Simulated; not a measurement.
# O + HI (HIO) (triplet): an exchange reaction of three atoms

A grid of calculations on O + HI (the system O + HI), spin multiplicity 3, to see where the energy is lowest and how it rises around there.

Computed with an electronic-structure code. Level: UKS PBE0-D4/def2-SVPD.

**1. The part O (triplet) alone, at the geometry typed**

input.yaml reads:

```yaml
crystal:
  periodic: [false, false, false]
  atoms:
    - { symbol: O, position_ang: [0.0, 0.0, 0.0] }
magnetization:
  spin_polarized: true
  initial_magnetization: 2
basis:
  gaussian: { orbitals: def2-SVPD }
hamiltonian:
  xc: pbe0
```

On the command line:

```
$ dft run input.yaml --threads 1 --pin off --max-ram 2560MiB --backend cpu --events-out ev --progress --plain --runs-dir out
```

What it wrote:

```text
Warning: RAYON_NUM_THREADS=1 ignored (pool sized by the plan → 1); use --threads N
Engine: dft, aarch64-unknown-linux-gnu
Functional definition: PBE0
  parameter a = 0.25
  parameter kappa = 0.804
  parameter beta = 0.06672455060314922
  exchange = (1 - a)*pbe_x(kappa = kappa, mu = beta*pi^2/3) + a*exact_x
  correlation = pbe_c(beta = beta)
155 factors; their error is unknown
mean field evaluation 1: about -2038.8666 eV, gradient 5.7e0 eV
mean field evaluation 2: about -2038.9488 eV, gradient 3.1e0 eV
mean field evaluation 4: about -2038.9886 eV, gradient 3.8e-2 eV
mean field evaluation 8: about -2039.0019 eV, gradient 7.1e-4 eV
mean field -2039.00185026 eV, -74.9319359120 hartree, gradient 2.4e-5 eV, S^2 2.003727; 0 other end points of the search recorded, 0 dependent functions left out
reference -2039.00187635 eV, -74.9319368706 hartree; 5, 3 occupied and 18, 20 virtual orbitals, 155 factors
Total energy: -2039.00187635 eV, -74.9319368706 hartree
```

Run time: 0.14 s. Hardware: 1 thread of Arm Neoverse V2, shared host; peak memory 0.062 GiB.

**2. Reference run: HI, relaxed**

input.yaml reads:

```yaml
crystal:
  periodic: [false, false, false]
  atoms:
    - { symbol: H, position_ang: [0.0, 0.0, 0.0] }
    - { symbol: I, position_ang: [1.7, 0.0, 0.0] }
basis:
  gaussian: { orbitals: def2-SVPD }
hamiltonian:
  xc: pbe0
  dispersion: d4
output:
  forces: true
relax:
  f_tol: 0.003
  max_steps: 120
```

On the command line:

```
$ dft run input.yaml --threads 1 --pin off --max-ram 2560MiB --backend cpu --events-out ev --progress --plain --runs-dir out
```

What it wrote, shortened:

```text
Warning: RAYON_NUM_THREADS=1 ignored (pool sized by the plan → 1); use --threads N
[...]
Functional definition: PBE0
[...]
584 factors; integrals over basis functions are off by at most 4.1e-4 eV
[...]
mean field -8117.33354190 eV, -298.3065055387 hartree, gradient 6.6e-6 eV, S^2 0.000000; 0 other end points of the search recorded, 0 dependent functions left out
[...]
reference -8117.33357800 eV, -298.3065068653 hartree; 13, 13 occupied and 30, 30 virtual orbitals, 584 factors
relax step   1: F+E_penalty+E_count = -8117.34068524 eV  Δ(F+E_penalty+E_count) = +0.000e0 eV  max|allowed force component| = 1.388e0 eV/Å  Δτ_max = 0.0000 Å  (21 SCF iters, accepted)
[...]
relax step   5: F+E_penalty+E_count = -8117.40175157 eV  Δ(F+E_penalty+E_count) = +3.498e-6 eV  max|allowed force component| = 1.340e-2 eV/Å  Δτ_max = 0.0005 Å  (17 SCF iters, rejected (line search))
[...]
relax step   6: F+E_penalty+E_count = -8117.40175601 eV  Δ(F+E_penalty+E_count) = -9.436e-7 eV  max|allowed force component| = 3.832e-6 eV/Å  Δτ_max = 0.0002 Å  (17 SCF iters, accepted)
584 factors; integrals over basis functions are off by at most 4.7e-4 eV
mean field -8117.39462547 eV, -298.3087503184 hartree, gradient 4.1e-6 eV, S^2 0.000000; 1 other end points of the search recorded, 0 dependent functions left out
[...]
reference -8117.39466156 eV, -298.3087516445 hartree; 13, 13 occupied and 30, 30 virtual orbitals, 584 factors
Total energy: -8117.40179209 eV, -298.3090136868 hartree
Atom 0 at     0.041361     0.000000     0.000000 Å, force    -0.000004    -0.000000     0.000000 eV/Å
Atom 1 at     1.658639    -0.000000    -0.000000 Å, force     0.000004     0.000000    -0.000000 eV/Å
Dipole moment:    -0.099351    -0.000000    -0.000000 e Å
```

Wall time 5.4 s (1 thread of Arm Neoverse V2, shared host); peak memory 0.088 GiB.

Step by step:

```
step  energy from step 1 (eV)  largest force component (eV/Å)
   1                   0.0000                          1.3877
   2                  -0.0128                          1.5434
   3                  -0.0607                          0.1299
   4                  -0.0611                          0.0062
   5                  -0.0611                          0.0134
   6                  -0.0611                          0.0000
```

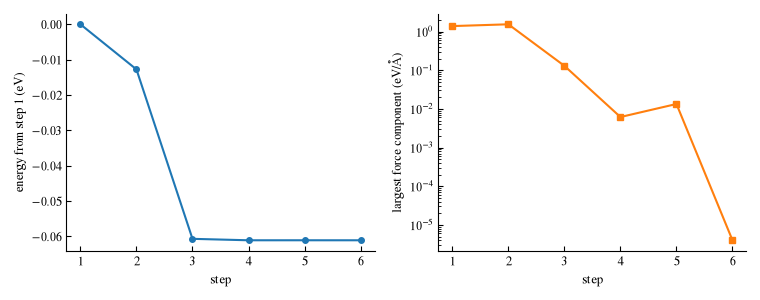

Energy and force, step by step.

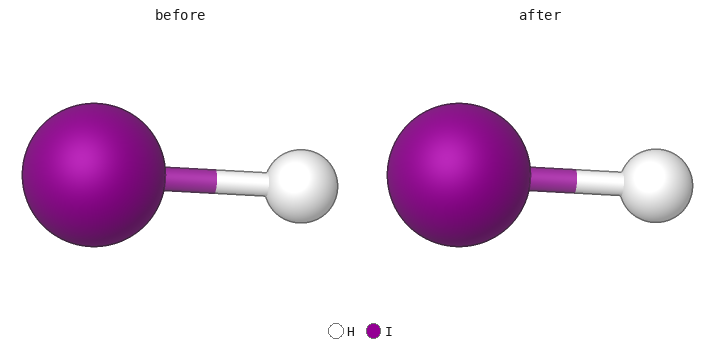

Before and after, at one scale.

The bond:

```
 bond  before (Å)  after (Å)  change (Å)
H1–I2       1.700      1.617      -0.083
```

**3. The grid**

- distance O1–H2: 10 values from 0.776 to 3.176 Å
- distance H2–I3: 10 values from 1.360 to 3.760 Å

Nothing else is relaxed (the angle O1–H2–I3 is fixed at 120 degrees). Energies count from O far from the relaxed HI (each part in its own basis). Points are written as (first, second).

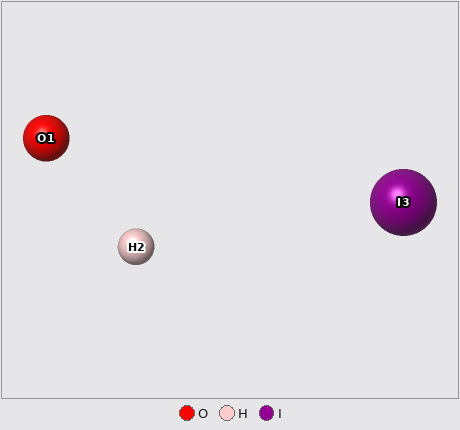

The geometry at (1.612 Å, 3.091 Å).

Of the runs on the grid, 2 are shown in the steps below; the others differ only in the two coordinates.

**4. The run at (1.612 Å, 3.091 Å)**

input.yaml reads:

```yaml
crystal:
  periodic: [false, false, false]
  atoms:
    - { symbol: O, position_ang: [-1.612, 0.0, 0.0] }
    - { symbol: H, position_ang: [0.0, 0.0, 0.0] }
    - { symbol: I, position_ang: [1.5455, 2.676885, 0.0] }
magnetization:
  spin_polarized: true
  initial_magnetization: 2
basis:
  gaussian: { orbitals: def2-SVPD }
hamiltonian:
  xc: pbe0
  dispersion: d4
output:
  forces: true
```

On the command line:

```
$ dft run input.yaml --threads 1 --pin off --max-ram 2560MiB --backend cpu --events-out ev --progress --plain --runs-dir out
```

What it wrote, shortened:

```text
Warning: RAYON_NUM_THREADS=1 ignored (pool sized by the plan → 1); use --threads N
[...]
Functional definition: PBE0
[...]
742 factors; integrals over basis functions are off by at most 7.2e-4 eV
[...]
mean field -10154.67540063 eV, -373.1774378870 hartree, gradient 6.0e-9 eV, S^2 2.160372; 4 other end points of the search recorded, 0 dependent functions left out
[...]
reference -10154.67544373 eV, -373.1774394708 hartree; 18, 16 occupied and 48, 50 virtual orbitals, 742 factors
Total energy: -10154.69469282 eV, -373.1781468620 hartree
Atom 0 at    -1.612000     0.000000     0.000000 Å, force     4.426322     0.025204    -0.000000 eV/Å
Atom 1 at     0.000000     0.000000     0.000000 Å, force    -4.298991     0.169051     0.000000 eV/Å
Atom 2 at     1.545500     2.676885     0.000000 Å, force    -0.127330    -0.194255    -0.000000 eV/Å
Dipole moment:     0.432513     0.107618     0.000000 e Å
```

Wall time 9.6 s (1 thread of Arm Neoverse V2, shared host); peak memory 0.16 GiB.

On the map this point reads 165 kJ/mol.

**5. Grid point (0.914 Å, 2.777 Å)**

input.yaml reads:

```yaml
crystal:
  periodic: [false, false, false]
  atoms:
    - { symbol: O, position_ang: [-0.914, 0.0, 0.0] }
    - { symbol: H, position_ang: [0.0, 0.0, 0.0] }
    - { symbol: I, position_ang: [1.3885, 2.404953, 0.0] }
magnetization:
  spin_polarized: true
  initial_magnetization: 2
basis:
  gaussian: { orbitals: def2-SVPD }
hamiltonian:
  xc: pbe0
  dispersion: d4
output:
  forces: true
```

On the command line:

```
$ dft run input.yaml --threads 1 --pin off --max-ram 2560MiB --backend cpu --events-out ev --progress --plain --runs-dir out
```

What it wrote, shortened:

```text
Warning: RAYON_NUM_THREADS=1 ignored (pool sized by the plan → 1); use --threads N
[...]
Functional definition: PBE0
[...]
742 factors; integrals over basis functions are off by at most 1.1e-3 eV
[...]
mean field -10157.60477434 eV, -373.2850903853 hartree, gradient 1.5e-9 eV, S^2 2.005167; 3 other end points of the search recorded, 0 dependent functions left out
[...]
reference -10157.60481522 eV, -373.2850918875 hartree; 18, 16 occupied and 48, 50 virtual orbitals, 742 factors
Total energy: -10157.62689200 eV, -373.2859031941 hartree
Atom 0 at    -0.914000     0.000000     0.000000 Å, force    -3.672055     0.084000     0.000000 eV/Å
Atom 1 at     0.000000     0.000000     0.000000 Å, force     3.679681    -0.126086    -0.000000 eV/Å
Atom 2 at     1.388500     2.404953     0.000000 Å, force    -0.007625     0.042087     0.000000 eV/Å
Dipole moment:     0.407459     0.128906    -0.000000 e Å
```

Run time: 9.9 s. Hardware: 1 thread of Arm Neoverse V2, shared host; peak memory 0.16 GiB.

Energy on the map's scale: −118 kJ/mol.

**6. All points together**

52 points were computed, and 48 have no value (skipped by design, atoms too close, or no result). Energies in kJ/mol, from O far from the relaxed HI (each part in its own basis):

| distance H2–I3 (Å) ↓, distance O1–H2 (Å) → | 0.776 | 0.914 | 1.116 | 1.351 | 1.612 | 1.894 | 2.193 | 2.507 | 2.835 | 3.176 |
| --- | --- | --- | --- | --- | --- | --- | --- | --- | --- | --- |
| 3.760 | – | – | – | – | 173 | – | 293 | – | 315 | – |
| 3.419 | 29 | −116 | −91 | – | 170 | 254 | 290 | – | 311 | 313 |
| 3.091 | 27 | – | −93 | – | 165 | – | 282 | – | 301 | – |
| 2.777 | 26 | −118 | −96 | – | 154 | – | 262 | 275 | 280 | 281 |
| 2.478 | 29 | – | – | – | – | – | 219 | – | – | – |
| 2.196 | 39 | −109 | −99 | −4 | 83 | 124 | 137 | – | 145 | – |
| 1.935 | – | – | – | – | – | – | 53 | – | – | – |
| 1.700 | 149 | −15 | −47 | – | −9 | −4 | −2 | 0 | 1 | 2 |
| 1.498 | – | – | – | – | – | – | – | – | 12 | – |
| 1.360 | 571 | 345 | 220 | 152 | 112 | – | 91 | – | 92 | – |

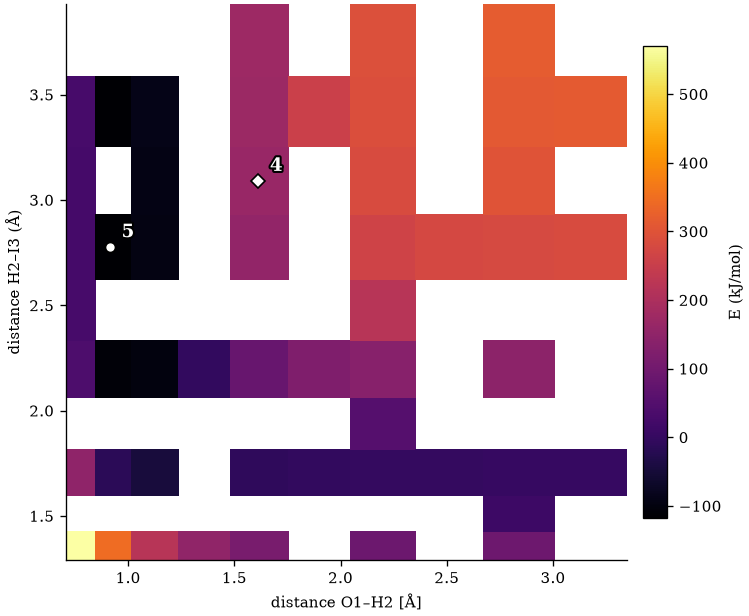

The map; numbers mark the steps of this session that print a point's run. In the figure: one coloured cell a grid point, blanks where no value was computed.

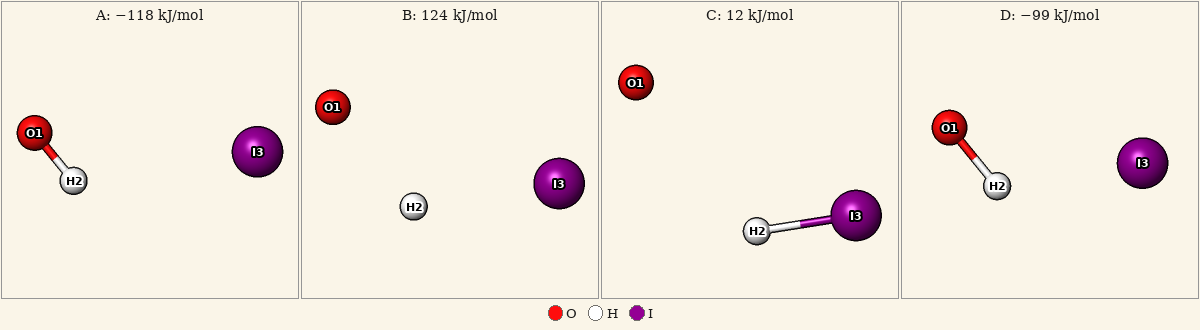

Structures on the grid, at one scale: A at (0.914 Å, 2.777 Å); B at (1.894 Å, 2.196 Å); C at (2.835 Å, 1.498 Å); D at (1.116 Å, 2.196 Å).

**7. Outcome**

```
                                            quantity                                            value
                                        lowest point                  (0.914 Å, 2.777 Å), −118 kJ/mol
highest computed point (blank points may lie higher)  (0.776 Å, 1.360 Å), 689 kJ/mol above the lowest
                             time for the whole task                  14 min on 1 thread, shared host
```

What this shows: The lowest computed point is at (0.914 Å, 2.777 Å), −118 kJ/mol from O far from the relaxed HI (each part in its own basis). The highest computed point, (0.776 Å, 1.360 Å), lies 689 kJ/mol above the lowest.
